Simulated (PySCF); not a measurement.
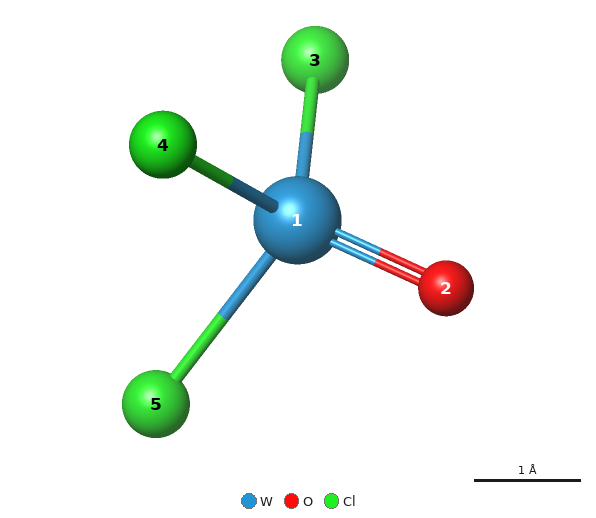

State: neutral, doublet. The geometry was computed by an optimisation with PBE0-D3(BJ)/def2-SVP. No frequency run is at hand to confirm it as a minimum. Other spin states may lie lower.

List the bonds and their lengths.

| bond | length (Å) |
| --- | --- |
| W1–O2 | 1.678 |
| W1–Cl3 | 2.273 |
| W1–Cl4 | 2.278 |
| W1–Cl5 | 2.276 |

The PBE0-D3(BJ)/def2-SVP geometry optimisation behind this (5 atoms in its input) took 78 s of wall time on one thread (processor not recorded).
